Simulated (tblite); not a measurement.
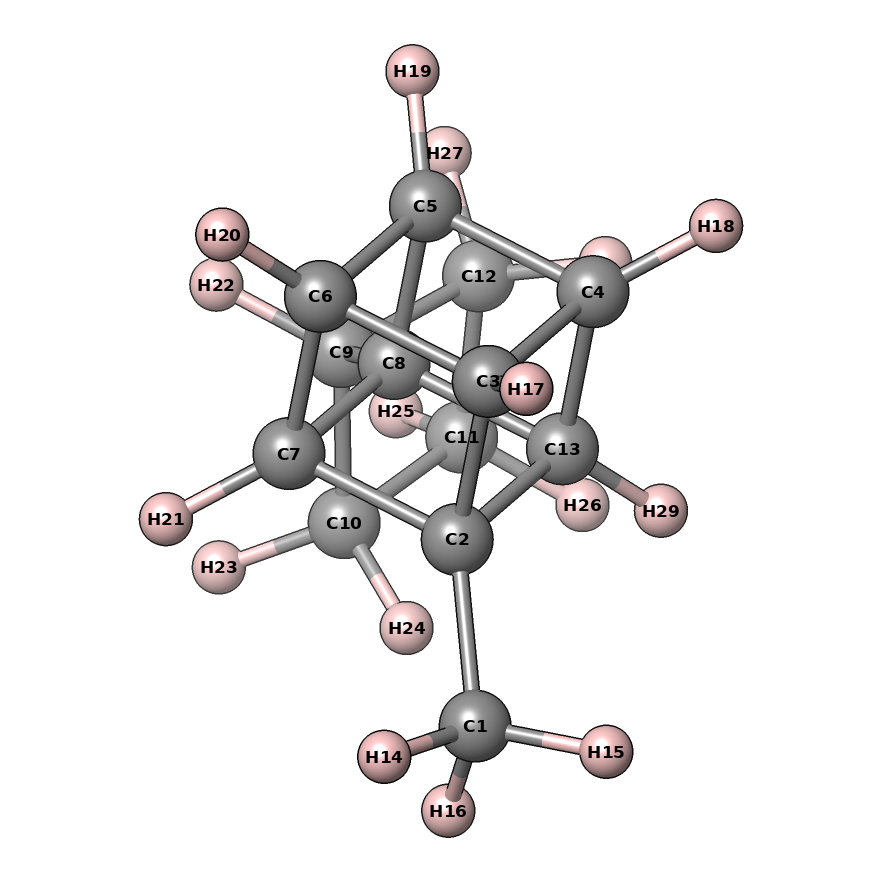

C9 lies behind C8. The molecule seen a little off the C8–C9 bond, C8 in front. Depth is shown by fading: the farther an atom, the more it takes the colour of the background. Computed geometry: GFN2-xTB optimisation. A GFN2-xTB frequency run at this geometry shows a minimum.

Question: What is the torsion angle C5–C8–C9–C10? The sign is positive where the front bond must turn clockwise to cover the back bond.

Answer: 171°, antiperiplanar (anti). The bonds about C8–C9 are staggered.

The GFN2-xTB harmonic vibrations run behind this (29 atoms in its input) took 1.4 s on 2 threads of Intel Xeon 6975P-C, with a peak memory of 0.18 GiB. The host was shared with other jobs, which can slow a run.
